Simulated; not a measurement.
# Simulated STM of Ti(0001)-(2x2)-Cl, fcc site

Aim: Tersoff-Hamann images and vacuum spectra of Ti(0001)-(2x2)-Cl, fcc site.

Program: an electronic-structure code. Level of theory: plane-wave DFT, PBEsol, built-in PAW, in the first sound run; inputs show where later runs differ. Results are calculated unless marked as measured.

### 1. The starting structure

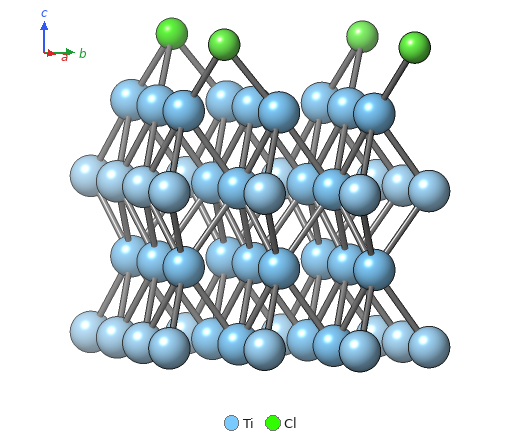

Start, viewed from the side, with the c axis up; titanium blue, chlorine green. Some periodic images of atoms are drawn too.

The cell holds 17 atoms: 16 Ti and 1 Cl. Cell: a = 5.900 Å, b = 5.900 Å, c = 26.086 Å, α = 90.0°, β = 90.0°, γ = 60.0°. Vacuum lies along c.

### 2. Relaxation

The structure is relaxed first, because levels and dipoles at a surface follow the positions of the outer atoms.

File input.yaml:

```yaml
crystal:
  lattice:
    - [5.9, 0.0, 0.0]
    - [2.95, 5.1095498823, 0.0]
    - [0.0, 0.0, 26.0855749784]
  atoms:
    - { symbol: Ti, position: [0.33333333, 0.33333333, 0.3258505901] }
    - { symbol: Ti, position: [0.33333333, 0.83333333, 0.3258505901] }
    - { symbol: Ti, position: [0.83333333, 0.33333333, 0.3258505901] }
    - { symbol: Ti, position: [0.83333333, 0.83333333, 0.3258505901] }
    - { symbol: Ti, position: [0.0, 0.0, 0.4156435121] }
    - { symbol: Ti, position: [0.0, 0.5, 0.4156435121] }
    - { symbol: Ti, position: [0.5, 0.0, 0.4156435121] }
    - { symbol: Ti, position: [0.5, 0.5, 0.4156435121] }
    - { symbol: Ti, position: [0.33333333, 0.33333333, 0.5054364342] }
    - { symbol: Ti, position: [0.33333333, 0.83333333, 0.5054364342] }
    - { symbol: Ti, position: [0.83333333, 0.33333333, 0.5054364342] }
    - { symbol: Ti, position: [0.83333333, 0.83333333, 0.5054364342] }
    - { symbol: Ti, position: [0.0, 0.0, 0.5952293562] }
    - { symbol: Ti, position: [0.0, 0.5, 0.5952293562] }
    - { symbol: Ti, position: [0.5, 0.0, 0.5952293562] }
    - { symbol: Ti, position: [0.5, 0.5, 0.5952293562] }
    - { symbol: Cl, position: [0.1666666667, 0.1666666667, 0.6741494099] }
kpoints:
  mp_grid: { grid: [6, 6, 1] }
hamiltonian:
  xc: pbesol
scf:
  occupations: { method: fermi_dirac, width: 0.1 }
  convergence: { dr2_threshold: 1.0e-08 }
efield:
  axis: 3
  dipole_correction: true
  ramp_position: 0.97
  ramp_width: 0.06
relax:
  f_tol: 0.015
  max_steps: 90
  constraints: [{ sites: [0, 1, 2, 3, 4, 5, 6, 7] }]
output:
  write_potential: true
  write_density: true
  volumetric_format: npy
```

Launch:

```console
$ dft run input.yaml --threads 4 --pin off --max-ram 12288MiB --backend cpu --events-out ev --progress --plain --runs-dir out
```

Numbers of over 12 decimals in the logs are rounded to 6 here.

What it wrote:

```text
Engine: dft, aarch64-unknown-linux-gnu
Pseudopotentials: kind: paw
Pseudopotential: Ti, paw, valence charge 12, recommended cutoff 420 eV (normal), Ti.paw
Pseudopotential: Cl, paw, valence charge 7, recommended cutoff 420 eV (normal), Cl.paw
Functional definition: PBEsol
  exchange = pbesol_x
  correlation = pbesol_c
Crystal: 17 atoms, lattice volume = 786.385 Å³
Basis set: ecut = 420 eV, 15267 PW (Γ), exchange–correlation on 80×80×360 points (8 copies of the dense FFT grid, shifted against one another)
Bands: 120, of which v1, the nominal top of the filled ones, is band 100 counted from 1 (99 counted from 0)
Symmetry: 6 space group operations
Space group: P3m1 (ITA 156), of the structure as read, at distance tolerance 9.2e-5 Å
k-points: 7 of 36 (time reversal used)
Non-local potential: Ti, projectors of the file, l = 0: 3, l = 1: 2, l = 2: 3, l = 3: 1
Non-local potential: Cl, projectors of the file, l = 0: 2, l = 1: 2, l = 2: 2
PAW form: soft (Blöchl's): semilocal exchange-correlation on the pseudo side does not see the compensation charge
PAW frozen core: Ti, regenerated for the run's functional, and the local potential with it (the file was generated under x = pbe(κ = 0.804, μ = 0.219515), c = pbe(β = 0.066725))
PAW frozen core: Cl, regenerated for the run's functional, and the local potential with it (the file was generated under x = pbe(κ = 0.804, μ = 0.219515), c = pbe(β = 0.066725))
PAW one-centre angular grid: Ti, 590 points (default); XC on 64 Gauss nodes
PAW one-centre angular grid: Cl, 110 points (default); XC on 64 Gauss nodes
Initial density: superposition of atomic densities (neutral atoms: chi_scale 0, normalization atom), corrected by the library's trained network
Initial wavefunctions: pseudopotential atomic-orbital guess
Functional: x = pbesol(κ = 0.804, μ = 0.123457), c = pbesol(β = 0.046)
SCF iter   1: F=—  HF=-40638.165708 eV  |F-HF|=—  |Δ(HF+E_count)|=         —  Δρ=6.49e-3  dr2=1.71e0  ethr=1.77e-3  p=0.013 e·Å  D=2.94e-3 V/Å  ΔV_dip=-0.08 eV  dr2_dipole=2.67e-1  V_vac-E_F(+/−)=4.06/4.14 eV  ⟨swp⟩=10.1  Hψ=3995  notcnv=0
efield: sawtooth ramp at fractional position 0.9700 (set: `efield.ramp_position`, or a place that a band, a saddle search or an elastic batch's reference lends), width 0.0600; the density the first Hamiltonian is built on has a dipole p = 0.013 e·Å; the dipole correction subtracts the counter field D = 2.94e-3 V/Å, which shifts the + side's vacuum level by -0.08 eV against the − side's; the planar-averaged density in the ramp window peaks in size at 6.5e-5 e/Å³
preconditioner: auto → LDOS  [metal: Δε(μ)=0.010 eV  Ē_g=2.792 eV  σ=0.100 eV  W_gap=0.03  n_scr=126 (ndim 8)  ℏωp=11.2 eV  f_vac=0.549  D(μ)=32.60/eV (n_scr^D=304)  β→1.0]
SCF iter   2: F=—  HF=-40638.121148 eV  |F-HF|=—  |Δ(HF+E_count)|=   4.46e-2  Δρ=3.27e-3  dr2=1.44e-1  ethr=8.57e-4  p=-0.011 e·Å  D=-2.46e-3 V/Å  ΔV_dip=0.06 eV  dr2_dipole=2.52e-3  V_vac-E_F(+/−)=4.52/4.45 eV  ⟨swp⟩=3.3  Hψ=1358  notcnv=0
SCF iter   3: F=—  HF=-40638.107970 eV  |F-HF|=—  |Δ(HF+E_count)|=   1.32e-2  Δρ=8.60e-4  dr2=1.16e-2  ethr=7.23e-5  p=-0.001 e·Å  D=-1.96e-4 V/Å  ΔV_dip=0.01 eV  dr2_dipole=5.35e-5  V_vac-E_F(+/−)=4.43/4.42 eV  ⟨swp⟩=2.4  Hψ=1236  notcnv=0
SCF iter   4: F=—  HF=-40638.106562 eV  |F-HF|=—  |Δ(HF+E_count)|=   1.41e-3  Δρ=2.83e-4  dr2=1.30e-3  ethr=5.83e-6  p=-0.001 e·Å  D=-2.35e-4 V/Å  ΔV_dip=0.01 eV  dr2_dipole=5.84e-5  V_vac-E_F(+/−)=4.46/4.45 eV  ⟨swp⟩=3.3  Hψ=1197  notcnv=0
SCF iter   5: F=—  HF=-40638.106729 eV  |F-HF|=—  |Δ(HF+E_count)|=   1.67e-4  Δρ=1.66e-4  dr2=4.74e-4  ethr=6.52e-7  p=0.002 e·Å  D=5.22e-4 V/Å  ΔV_dip=-0.01 eV  dr2_dipole=2.77e-5  V_vac-E_F(+/−)=4.45/4.47 eV  ⟨swp⟩=2.6  Hψ=1222  notcnv=0
SCF iter   6: F=—  HF=-40638.106710 eV  |F-HF|=—  |Δ(HF+E_count)|=   1.85e-5  Δρ=3.66e-5  dr2=3.48e-5  ethr=2.38e-7  p=0.003 e·Å  D=6.61e-4 V/Å  ΔV_dip=-0.02 eV  dr2_dipole=1.97e-6  V_vac-E_F(+/−)=4.45/4.47 eV  ⟨swp⟩=2.1  Hψ=1109  notcnv=0
SCF iter   7: F=—  HF=-40638.106711 eV  |F-HF|=—  |Δ(HF+E_count)|=   3.13e-7  Δρ=9.90e-6  dr2=1.61e-6  ethr=1.75e-8  p=0.003 e·Å  D=7.67e-4 V/Å  ΔV_dip=-0.02 eV  dr2_dipole=4.55e-8  V_vac-E_F(+/−)=4.45/4.47 eV  ⟨swp⟩=2.9  Hψ=1236  notcnv=0
SCF iter   8: F=—  HF=-40638.106836 eV  |F-HF|=—  |Δ(HF+E_count)|=   1.25e-4  Δρ=3.43e-6  dr2=1.58e-7  ethr=8.08e-10  p=0.004 e·Å  D=8.07e-4 V/Å  ΔV_dip=-0.02 eV  dr2_dipole=5.50e-10  V_vac-E_F(+/−)=4.45/4.47 eV  ⟨swp⟩=3.1  Hψ=1294  notcnv=0
SCF iter   9: F=—  HF=-40638.106836 eV  |F-HF|=—  |Δ(HF+E_count)|=   1.27e-7  Δρ=1.40e-6  dr2=2.85e-8  ethr=7.92e-11  p=0.004 e·Å  D=8.26e-4 V/Å  ΔV_dip=-0.02 eV  dr2_dipole=8.22e-11  V_vac-E_F(+/−)=4.45/4.47 eV  ⟨swp⟩=3.3  Hψ=1691  notcnv=0
SCF iter  10: F=-40638.106836 eV  HF=-40638.106836 eV  |F-HF|=9.37e-9  |Δ(HF+E_count)|=   4.09e-8  Δρ=4.80e-7  dr2=3.19e-9  ethr=5.03e-12  p=0.004 e·Å  D=8.34e-4 V/Å  ΔV_dip=-0.02 eV  dr2_dipole=1.74e-10  V_vac-E_F(+/−)=4.45/4.47 eV  ⟨swp⟩=11.7  Hψ=6668  notcnv=0
SCF 1 converged in 10 iterations: F = -40638.106836 eV  dr2 = 3.19e-9
  greatest PAW one-centre occupation: 0.999 electrons in one spin orbital (limit 2), on the Ti atom at site 11 (counted from 0), in its partial waves of l = 0
relax step   1: F+E_penalty+E_count = -40638.10683590 eV  Δ(F+E_penalty+E_count) = +0.000e0 eV  max|allowed force component| = 1.573e0 eV/Å  Δτ_max = 0.0000 Å  (10 SCF iters, accepted)
Initial density: handed on by an earlier stage of this run
Initial wavefunctions: those handed on with the density
iter 1 solved again at ethr=2.52e-3 eV; its pass at ethr=3.10e-3 eV (dr2=5.01e0 eV) is discarded
SCF iter   1: F=—  HF=-40638.735463 eV  |F-HF|=—  |Δ(HF+E_count)|=         —  Δρ=7.95e-3  dr2=6.08e0  ethr=2.52e-3  p=0.004 e·Å  D=8.35e-4 V/Å  ΔV_dip=-0.02 eV  dr2_dipole=1.48e0  V_vac-E_F(+/−)=4.47/4.49 eV  ⟨swp⟩=1.6  Hψ=2551  notcnv=0
efield: sawtooth ramp at fractional position 0.9700 (set: `efield.ramp_position`, or a place that a band, a saddle search or an elastic batch's reference lends), width 0.0600; the density the first Hamiltonian is built on has a dipole p = 0.004 e·Å; the dipole correction subtracts the counter field D = 8.35e-4 V/Å, which shifts the + side's vacuum level by -0.02 eV against the − side's; the planar-averaged density in the ramp window peaks in size at 4.2e-6 e/Å³
preconditioner: auto → LDOS  [metal: Δε(μ)=0.019 eV  Ē_g=2.834 eV  σ=0.100 eV  W_gap=0.05  n_scr=126 (ndim 8)  ℏωp=11.2 eV  f_vac=0.553  D(μ)=30.93/eV (n_scr^D=268)  β→1.0]
[...]
preconditioner: auto → LDOS  [metal: Δε(μ)=0.001 eV  Ē_g=2.515 eV  σ=0.100 eV  W_gap=0.00  n_scr=126 (ndim 8)  ℏωp=11.0 eV  f_vac=0.560  D(μ)=29.36/eV (n_scr^D=254)  β→1.0]
SCF iter   2: F=—  HF=-40638.804556 eV  |F-HF|=—  |Δ(HF+E_count)|=   6.60e-2  Δρ=1.73e-3  dr2=8.94e-2  ethr=1.53e-3  p=0.048 e·Å  D=1.11e-2 V/Å  ΔV_dip=-0.29 eV  dr2_dipole=2.18e-4  V_vac-E_F(+/−)=4.21/4.50 eV  ⟨swp⟩=1.7  Hψ=848  notcnv=0
SCF iter   3: F=—  HF=-40638.802996 eV  |F-HF|=—  |Δ(HF+E_count)|=   1.56e-3  Δρ=6.68e-4  dr2=9.26e-3  ethr=4.49e-5  p=0.052 e·Å  D=1.20e-2 V/Å  ΔV_dip=-0.31 eV  dr2_dipole=1.31e-4  V_vac-E_F(+/−)=4.18/4.50 eV  ⟨swp⟩=2.1  Hψ=1065  notcnv=0
SCF iter   4: F=—  HF=-40638.802350 eV  |F-HF|=—  |Δ(HF+E_count)|=   6.46e-4  Δρ=1.60e-4  dr2=6.16e-4  ethr=4.65e-6  p=0.053 e·Å  D=1.21e-2 V/Å  ΔV_dip=-0.32 eV  dr2_dipole=6.63e-6  V_vac-E_F(+/−)=4.18/4.50 eV  ⟨swp⟩=2.0  Hψ=1183  notcnv=0
SCF iter   5: F=—  HF=-40638.802325 eV  |F-HF|=—  |Δ(HF+E_count)|=   2.51e-5  Δρ=7.16e-5  dr2=1.46e-4  ethr=3.09e-7  p=0.053 e·Å  D=1.23e-2 V/Å  ΔV_dip=-0.32 eV  dr2_dipole=2.31e-5  V_vac-E_F(+/−)=4.17/4.49 eV  ⟨swp⟩=3.0  Hψ=1207  notcnv=0
SCF iter   6: F=—  HF=-40638.802336 eV  |F-HF|=—  |Δ(HF+E_count)|=   1.05e-5  Δρ=1.93e-5  dr2=8.50e-6  ethr=7.32e-8  p=0.054 e·Å  D=1.24e-2 V/Å  ΔV_dip=-0.32 eV  dr2_dipole=3.73e-7  V_vac-E_F(+/−)=4.17/4.49 eV  ⟨swp⟩=2.0  Hψ=1080  notcnv=0
SCF iter   7: F=—  HF=-40638.802423 eV  |F-HF|=—  |Δ(HF+E_count)|=   8.75e-5  Δρ=8.18e-6  dr2=1.20e-6  ethr=4.27e-9  p=0.054 e·Å  D=1.25e-2 V/Å  ΔV_dip=-0.33 eV  dr2_dipole=1.16e-7  V_vac-E_F(+/−)=4.17/4.49 eV  ⟨swp⟩=3.3  Hψ=1447  notcnv=0
SCF iter   8: F=—  HF=-40638.802423 eV  |F-HF|=—  |Δ(HF+E_count)|=   2.12e-7  Δρ=2.23e-6  dr2=1.12e-7  ethr=6.03e-10  p=0.054 e·Å  D=1.25e-2 V/Å  ΔV_dip=-0.33 eV  dr2_dipole=4.29e-9  V_vac-E_F(+/−)=4.17/4.49 eV  ⟨swp⟩=3.6  Hψ=1840  notcnv=0
SCF iter   9: F=—  HF=-40638.802424 eV  |F-HF|=—  |Δ(HF+E_count)|=   1.71e-7  Δρ=1.17e-6  dr2=2.61e-8  ethr=5.63e-11  p=0.054 e·Å  D=1.25e-2 V/Å  ΔV_dip=-0.33 eV  dr2_dipole=9.93e-10  V_vac-E_F(+/−)=4.17/4.49 eV  ⟨swp⟩=3.1  Hψ=1798  notcnv=0
SCF iter  10: F=-40638.802424 eV  HF=-40638.802424 eV  |F-HF|=9.03e-9  |Δ(HF+E_count)|=   2.33e-8  Δρ=3.91e-7  dr2=3.27e-9  ethr=5.03e-12  p=0.054 e·Å  D=1.25e-2 V/Å  ΔV_dip=-0.33 eV  dr2_dipole=4.37e-10  V_vac-E_F(+/−)=4.17/4.49 eV  ⟨swp⟩=11.1  Hψ=5931  notcnv=0
SCF 5 converged in 10 iterations: F = -40638.802424 eV  dr2 = 3.27e-9
relax step   5: F+E_penalty+E_count = -40638.80242362 eV  Δ(F+E_penalty+E_count) = -1.029e-2 eV  max|allowed force component| = 1.160e-2 eV/Å  Δτ_max = 0.0443 Å  (10 SCF iters, accepted)
NSCF: frozen V_eff on 7 k-points
the search or the solves at the SCF's close seem to have found levels that the self-consistency loop had missed (the run counts 1). By its estimate they hold 5.64e-7 electrons. The energies and the density leave them out; if the run goes on with those levels, later outputs use occupations computed again with them
WARN: The input density's exchange-correlation potential varies sharply where the density is thin. Do not read a vacuum level from v_tot or v_xc, or from such a field of the output density. On a cell that repeats whose density bears no net charge and no dipole along the vacuum's axis use v_es (v_loc + v_h of the components); under efield.dipole_correction with no amplitude use v_es + v_field, which holds any external [...]
SCF converged after 10 iterations
Free energy (F): -40638.802424 eV
Harris-Foulkes:  -40638.802424 eV  (|F-HF|=9.03e-9)
Internal energy: -40637.842478 eV  (E = F + TS)
E sigma→0 (E₀):  -40638.322451 eV
Entropy (-TS):   -0.959946 eV (-56.467 meV/atom)
Fermi energy:    2.275435 eV
Dipole field:    D = 0.012547 V/Å  (p = 0.054528 e·Å, saw-weighted, corrected)
Work function:   Φ+ = 4.1670 eV   Φ− = 4.4943 eV
Levels:          The Fermi level and band energies are counted from a zero that moves with the ramp; work functions are not
--- Per-component energies (eV) ---
  E_band       = -4671.642101
  E_kinetic    = 4507.663085
  E_local      = -226248.457979  (includes V_loc(G=0)·N_el)
  E_nonlocal   = 186.114245
  E_hartree    = 110830.391014
  E_xc         = -1643.143438
  E_vxc        = -2052.087845  (∫ρ·V_xc dr)
  E_paw        = -17003.279293  (= ΣΔE_a)
  E_vpaw       = -2727.911396  (= ΣTr[D̂ρ^β])
  E_aug_tail   = 0.001905  (compensation charges beyond the density's cutoff)
  E_efield     = 0.000342  (sawtooth field / dipole correction)
  E_vefield    = 2.258148  (∫n·V_field dr)
  E_ewald      = 88730.559061
  E_core_change = 2.308581  (= ΣΔE_core)
  E_smearing   = -0.959946  (= −TS)
  E_closure    = -0.000000  (closes the sum)
  Σ components = -40638.802424   (vs F -40638.802424, Δ=0.00e0)
--- Forces (eV/Å), atoms counted from 1 ---
  atom   1  Ti     0.01634890     0.00943904     0.78789028
  atom   2  Ti     0.00000000    -0.01887808     0.78789028
  atom   3  Ti    -0.01634890     0.00943904     0.78789028
  atom   4  Ti     0.00000000     0.00000000     0.73131504
  atom   5  Ti     0.04699584     0.02713306    -0.78008890
  atom   6  Ti     0.00000000    -0.05426612    -0.78008890
  atom   7  Ti    -0.04699584     0.02713306    -0.78008890
  atom   8  Ti     0.00000000    -0.00000000    -0.75835590
  atom   9  Ti    -0.00100234    -0.00057870     0.00195125
  atom  10  Ti     0.00000000     0.00115740     0.00195125
  atom  11  Ti     0.00100234    -0.00057870     0.00195125
  atom  12  Ti     0.00000000     0.00000000     0.00711456
  atom  13  Ti    -0.00933214    -0.00538792    -0.00564529
  atom  14  Ti    -0.00000000     0.01077583    -0.00564529
  atom  15  Ti     0.00933214    -0.00538792    -0.00564529
  atom  16  Ti     0.00000000     0.00000000    -0.00398114
  atom  17  Cl     0.00000000    -0.00000000     0.01159533
  max |Σ_I F_I| component: 9.92e-6 eV/Å
--- Band table (eV; the first three rows and the last of 7) ---
  k-point 0: bands = [... 96 lower, 2.3593, 2.5197, 2.6572, 2.6572, 2.7109, 2.9008, 2.9008, 2.9334, ... 16 higher]
  k-point 1: bands = [... 96 lower, 2.3588, 2.4565, 2.5282, 2.5357, 2.5971, 2.6447, 2.7907, 2.8323, ... 16 higher]
  k-point 2: bands = [... 96 lower, 2.1673, 2.2082, 2.2715, 2.3003, 2.3279, 2.4424, 2.5229, 2.5692, ... 16 higher]
  k-point 6: bands = [... 96 lower, 1.7683, 1.9373, 1.9374, 1.9462, 1.9870, 2.1776, 2.2394, 2.2444, ... 16 higher]
--- Relaxed structure (5 steps of the walk, 5 accepted, 0 SCFs on fresh bases) ---
  F+E_penalty+E_count = -40638.80242362 eV   max|allowed force component| = 1.160e-2 eV/Å
  atoms:
    - { symbol: Ti, position: [0.333333, 0.333333, 0.325851] }
    - { symbol: Ti, position: [0.333333, 0.833333, 0.325851] }
    - { symbol: Ti, position: [0.833333, 0.333333, 0.325851] }
    - { symbol: Ti, position: [0.833333, 0.833333, 0.325851] }
    - { symbol: Ti, position: [1.360567433760595e-17, 1.3605674337605948e-17, 0.4156435121] }
    - { symbol: Ti, position: [2.7755575615628914e-17, 0.500000, 0.4156435121] }
    - { symbol: Ti, position: [0.5, 1.3605674337605948e-17, 0.4156435121] }
    - { symbol: Ti, position: [0.5, 0.500000, 0.4156435121] }
    - { symbol: Ti, position: [0.330772, 0.330772, 0.505896] }
    - { symbol: Ti, position: [0.330772, 0.838456, 0.505896] }
    - { symbol: Ti, position: [0.838456, 0.330772, 0.505896] }
    - { symbol: Ti, position: [0.833333, 0.833333, 0.503094] }
    - { symbol: Ti, position: [-0.00774496, -0.00774496, 0.587894] }
    - { symbol: Ti, position: [-0.00774496, 0.515490, 0.587894] }
    - { symbol: Ti, position: [0.515490, -0.00774496, 0.587894] }
    - { symbol: Ti, position: [0.5, 0.500000, 0.585262] }
    - { symbol: Cl, position: [0.166667, 0.166667, 0.653471] }
```

Run time: 2 min. Hardware: 4 threads of Arm Neoverse V1, shared host; peak memory 2.1 GiB; 7.7 min of CPU time.

This run has no spin polarisation although its electron count is odd.

Step by step:

```tsv
step	energy less that of the first step (eV)	largest force component (eV/Å)
1	0.0000	1.5728
2	-0.4659	1.0249
3	-0.6495	0.3171
4	-0.6853	0.0916
5	-0.6956	0.0116
```

Forces are held to the 6 operations that the run works with; a distortion that breaks them can't arise in this run.

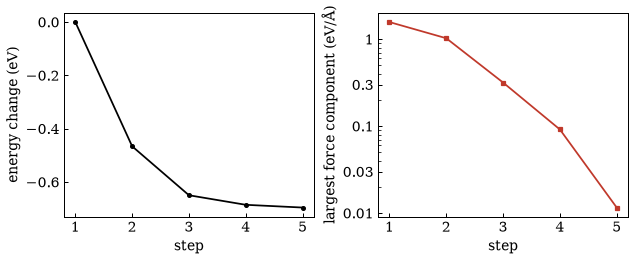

Energy and largest force along the relaxation.

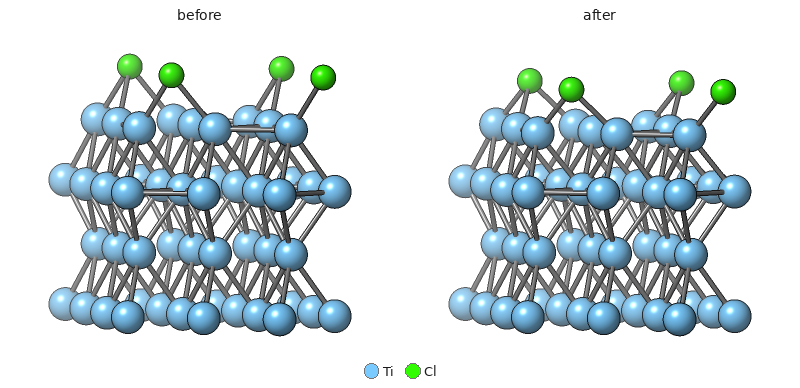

The structure before and after the relaxation, drawn at the same scale.

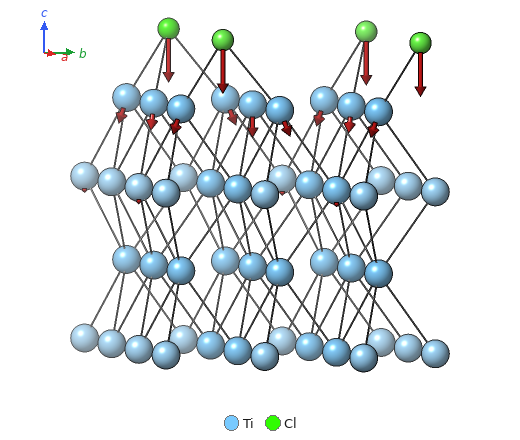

Displacements in the relaxation, exaggerated; the longest in the cell stands for 0.54 Å. Some periodic images of atoms are drawn too.

The atoms that moved most (Å):

```tsv
atom	dx	dy	dz	length
Cl17	0.000	0.000	-0.539	0.539
Ti16	0.000	0.000	-0.260	0.260
Ti13	-0.069	-0.040	-0.191	0.207
Ti14	0.000	0.079	-0.191	0.207
Ti15	0.069	-0.040	-0.191	0.207
Ti12	0.000	0.000	-0.061	0.061
Ti10	0.000	0.026	0.012	0.029
Ti11	0.023	-0.013	0.012	0.029
```

The relaxed structure:

```cif
data_structure
_symmetry_space_group_name_H-M 'P 1'
_symmetry_Int_Tables_number 1
_cell_length_a 5.9000
_cell_length_b 5.9000
_cell_length_c 26.0856
_cell_angle_alpha 90.000
_cell_angle_beta 90.000
_cell_angle_gamma 60.000
_cell_volume 786.38
loop_
_atom_site_label
_atom_site_type_symbol
_atom_site_fract_x
_atom_site_fract_y
_atom_site_fract_z
_atom_site_occupancy
Ti1 Ti 0.33333 0.33333 0.32585 1
Ti2 Ti 0.33333 0.83333 0.32585 1
Ti3 Ti 0.83333 0.33333 0.32585 1
Ti4 Ti 0.83333 0.83333 0.32585 1
Ti5 Ti 0.00000 0.00000 0.41564 1
Ti6 Ti 0.00000 0.50000 0.41564 1
Ti7 Ti 0.50000 0.00000 0.41564 1
Ti8 Ti 0.50000 0.50000 0.41564 1
Ti9 Ti 0.33077 0.33077 0.50590 1
Ti10 Ti 0.33077 0.83846 0.50590 1
Ti11 Ti 0.83846 0.33077 0.50590 1
Ti12 Ti 0.83333 0.83333 0.50309 1
Ti13 Ti 0.99226 0.99226 0.58789 1
Ti14 Ti 0.99226 0.51549 0.58789 1
Ti15 Ti 0.51549 0.99226 0.58789 1
Ti16 Ti 0.50000 0.50000 0.58526 1
Cl17 Cl 0.16667 0.16667 0.65347 1
```

This step gave:

```yaml
energy_at_zero_smearing: -40638.3225 eV
work_function_upper_face: 4.167 eV
work_function_lower_face: 4.494 eV
dipole_along_the_normal: 0.05453 e·Å
step_between_the_vacuum_levels: -0.3273 eV
```

The relaxation took 5 steps and lowered the energy by 0.70 eV; the largest force on the free atoms ends at 0.012 eV/Å.

The work function of the upper face is 4.17 eV.

(Part 1 of 3 ends here.)

[Logs are printed without paths, hosts, clocks, repeated set-up lines and the standing remarks that a program may print on its own settings, such as how far it seeks lower states.]

[Hosts, paths, dates, database ids (printed as entryN), source tags and the programs' standing remarks are cut or masked in the printed files.]
